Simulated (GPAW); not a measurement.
# Deformation density of CoTe

CoTe, hexagonal, space group P6₃/mmc (No. 194), with a = 3.898 Å and c = 5.283 Å. Plotted is the density by PBE in GPAW (a 450 eV cutoff and 7 × 7 × 5 k-points) minus the superposed densities of free spherical atoms, in a plane that holds the shortest Te–Co distance. The cell and the atoms were relaxed with PBE first. The run is spin-polarised and started ferromagnetic. Red marks more electrons than in the free atoms, blue fewer; grey discs hide the 0.65 Å about each nucleus in or near the plane.

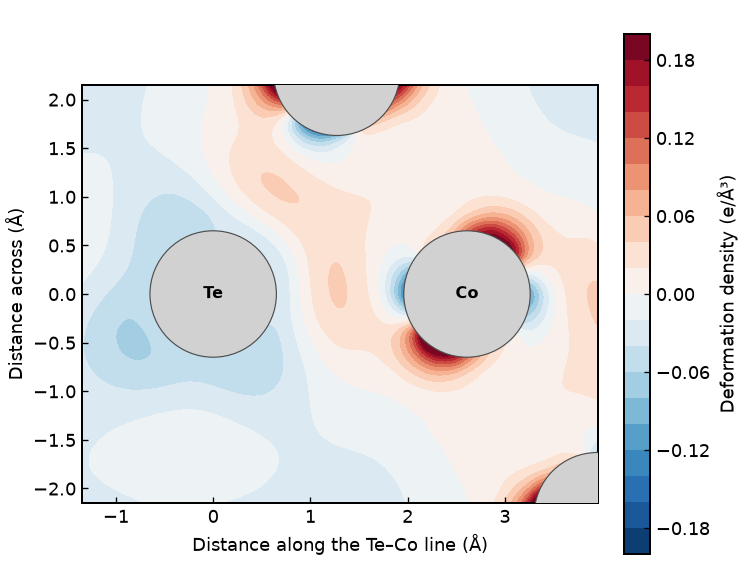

Te and Co are 2.61 Å apart, and the deformation density between them is highest about halfway, at 0.047 e/Å³. In the whole cell, more than half an ångström from the nuclei, the deformation density runs from −0.300 to 0.492 e/Å³.

Unless a measurement is named, the values are calculated.

Run time: 28 s on 4 MPI ranks of Arm Neoverse V1, shared host (GPAW, SCF and density, PBE, spin-polarised, CoTe, 4 atoms, k-mesh 7×7×5, cutoff 450 eV).
